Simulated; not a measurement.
# Li at a quarter monolayer on different metals

How does the change of the work function by Li depend on the metal face under it?

How it was computed: unnamed code, plane waves with PAW datasets (the program's set soft_2), PBE; unreconstructed slabs of 4 layers at the tabulated experimental lattice constant with the lower two held, one adsorbate in a 2×2 cell relaxed from the site named, 6×6 k-points (12×12 for the clean 1×1 cell), 18 Å of vacuum, dipole correction. The dipole per adsorbate is the change of the cell's dipole; electronegativities are Pauling's.

Results:

```
     system  starting site  electronegativity, adsorbate less metal  clean (eV)  covered (eV)  change (eV)  dipole per adsorbate (D)
 Li/Pt(111)            fcc                                    −1.30        5.70          2.55        −3.16                     +2.21
 Li/Ni(111)            fcc                                    −0.93        5.07          2.06        −3.01                     +1.71
Li/Co(0001)            fcc                                    −0.90        4.93          2.07        −2.85                     +1.64
 Li/Au(111)            fcc                                    −1.56        5.16          2.33        −2.83                     +2.21
 Li/Rh(111)            fcc                                    −1.30        5.17          2.34        −2.83                     +1.88
 Li/Cu(111)            fcc                                    −0.92        4.79          2.04        −2.74                     +1.65
Li/Ru(0001)            fcc                                    −1.22        5.05          2.31        −2.74                     +1.85
 Li/Pd(111)            fcc                                    −1.22        5.27          2.54        −2.73                     +1.90
  Li/W(110)         hollow                                    −1.38        4.84          2.46        −2.39                     +1.78
 Li/Ni(100)         hollow                                    −0.93        4.88          2.50        −2.39                     +1.58
 Li/Ag(111)            fcc                                    −0.95        4.47          2.22        −2.25                     +1.69
 Li/Ta(110)         hollow                                    −0.52        4.77          2.56        −2.21                     +1.80
 Li/Cu(100)         hollow                                    −0.92        4.57          2.38        −2.19                     +1.49
 Li/Mo(110)         hollow                                    −1.18        4.60          2.50        −2.10                     +1.54
 Li/Nb(110)         hollow                                    −0.62        4.49          2.48        −2.01                     +1.64
 Li/Al(100)         hollow                                    −0.63        4.29          2.45        −1.84                     +1.61
Li/Ti(0001)            fcc                                    −0.56        4.37          2.53        −1.84                     +1.47
 Li/Al(111)            fcc                                    −0.63        4.02          2.21        −1.81                     +1.41
```

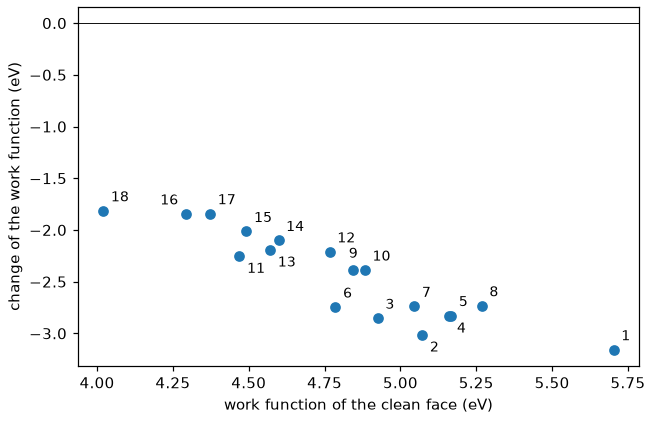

Change of the work function at 0.25 ML.

**Answer.** The change runs from −3.16 eV (Li/Pt(111)) to −1.81 eV (Li/Al(111)); falls of over 0.15 eV: 18, rises: 0, in between: 0. The covered faces span 2.04 to 2.56 eV and the clean ones 4.02 to 5.70 eV; covered follows clean with a slope of 0.03, where 0 would mean that the adsorbate alone sets the work function and 1 a step that doesn't depend on the clean value; the points scatter about that line by 0.17 eV. A positive dipole has its positive end outwards. Worked for Li/Pt(111): +2.21 D is +0.460 e·Å, one in 26.6 Å², and the Helmholtz step −180.95 V·Å × p/A is −3.13 eV against a change of −3.16 eV; what is left is a shift on the thin slab's other side.

What the numbers leave out: A quarter monolayer means unlike densities on unlike faces. One starting site was run; real layers may sit elsewhere, sink into the surface or rebuild it. Changes under about 0.15 eV are within the error of slabs this thin. Only Co and Ni were run with spin. The table is a selection: not every member that was run is listed.

Wall times in the study that this comes from, which may hold more runs than are used here (cutoff 420 eV):

| run | level | formula | atoms | k-mesh | hardware | runs | wall time |
| --- | --- | --- | --- | --- | --- | --- | --- |
| relaxation of atoms | PBE | Pt; LiPt4 | 4 to 5 | 12×12×1 | 4 threads of Intel Xeon Platinum 8559C (Emerald Rapids), shared host | 2 | 7.6 to 8.1 s each |
| relaxation of atoms and DOS | PBE | LiPt16 | 17 | 6×6×1 | 4 threads of Intel Xeon Platinum 8559C (Emerald Rapids), shared host | 1 | 59 s |
| relaxation of atoms | PBE, spin-polarised | Ni | 4 | 12×12×1 | 4 threads of AMD EPYC 9R45 (Zen 5), shared host | 1 | 7.9 s |
| relaxation of atoms and DOS | PBE, spin-polarised | LiNi16 | 17 | 6×6×1 | 4 threads of AMD EPYC 9R45 (Zen 5), shared host | 1 | 80 s |
| relaxation of atoms | PBE, spin-polarised | various | 4 to 37 | 4×4×1 to 12×12×1 | 4 threads of Arm Neoverse V1, shared host | 6 | 36 s to 28 min each |
| relaxation of atoms and DOS | PBE, spin-polarised | various | 17 to 18 | 6×6×1 | 4 threads of Arm Neoverse V1, shared host | 4 | 5.2 to 17 min each |
| relaxation of atoms | PBE | various | 4 to 5 | 12×12×1 | 4 threads of Arm Neoverse V2, shared host | 4 | 8.3 to 17 s each |
| relaxation of atoms and DOS | PBE | LiAu16; LiAg16 | 17 | 6×6×1 | 4 threads of Arm Neoverse V2, shared host | 2 | 1.8 to 2.1 min each |
| relaxation of atoms | PBE | Rh; LiRh4 | 4 to 5 | 12×12×1 | 4 threads of AMD EPYC (Zen 3), shared host | 2 | 24 to 30 s each |
| relaxation of atoms and DOS | PBE | LiRh16 | 17 | 6×6×1 | 4 threads of AMD EPYC (Zen 3), shared host | 1 | 3.4 min |
| relaxation of atoms | PBE | Cu; Ru; LiRu4 | 4 to 5 | 12×12×1 | 4 threads of AMD EPYC 9R45 (Zen 5), shared host | 3 | 1.5 to 4.5 s each |
| relaxation of atoms and DOS | PBE | LiCu16; LiRu16 | 17 | 6×6×1 | 4 threads of AMD EPYC 9R45 (Zen 5), shared host | 2 | 23 to 36 s each |
| relaxation of atoms | PBE | various | 4 to 5 | 12×12×1 | 4 threads of Arm Neoverse V1, shared host | 7 | 9.2 to 54 s each |
| relaxation of atoms and DOS | PBE | various | 17 | 6×6×1 | 4 threads of Arm Neoverse V1, shared host | 4 | 69 s to 5.8 min each |
| relaxation of atoms | PBE | Ta; LiTa4; Mo | 4 to 5 | 12×12×1 | 4 threads of Arm Neoverse N1, shared host | 3 | 32 to 68 s each |
| relaxation of atoms and DOS | PBE | LiTa16; LiMo16 | 17 | 6×6×1 | 4 threads of Arm Neoverse N1, shared host | 2 | 9 to 9.7 min each |
| relaxation of atoms | PBE | LiMo4 | 5 | 12×12×1 | 4 threads of Arm Neoverse N1, overloaded host | 1 | 2.9 min |
| relaxation of atoms | PBE | Nb; LiNb36; LiNb4 | 4 to 37 | 4×4×1 to 12×12×1 | 8 threads of Intel Xeon at 2.60GHz (Ice Lake), shared host | 3 | 8.6 s to 7 min each |
| relaxation of atoms and DOS | PBE | LiNb16; LiNb8 | 17 to 18 | 6×6×1 | 8 threads of Intel Xeon at 2.60GHz (Ice Lake), shared host | 2 | 2 to 2.5 min each |
| relaxation of atoms | PBE | Al; LiAl36; LiAl4 | 4 to 37 | 4×4×1 to 12×12×1 | 2 threads of Intel Xeon Platinum 8259CL at 2.50GHz (Skylake/Cascade Lake), shared host | 3 | 8.1 s to 3.7 min each |
| relaxation of atoms and DOS | PBE | LiAl16; LiAl8 | 17 to 18 | 6×6×1 | 2 threads of Intel Xeon Platinum 8259CL at 2.50GHz (Skylake/Cascade Lake), shared host | 2 | 70 to 80 s each |
| relaxation of atoms | PBE | Al; LiAl36 | 4 to 37 | 4×4×1 to 12×12×1 | 2 threads of Arm Neoverse N1, shared host | 2 | 11 s to 3 min each |
| relaxation of atoms and DOS | PBE | LiAl16 | 17 | 6×6×1 | 2 threads of Arm Neoverse N1, overloaded host | 1 | 4.3 min |
| relaxation of atoms | PBE | LiAl4 | 5 | 12×12×1 | 2 threads of Arm Neoverse N1, overloaded host | 1 | 1.8 min |

[Logs are printed without paths, hosts, clocks, repeated set-up lines and the standing remarks that a program may print on its own settings, such as how far it seeks lower states.]
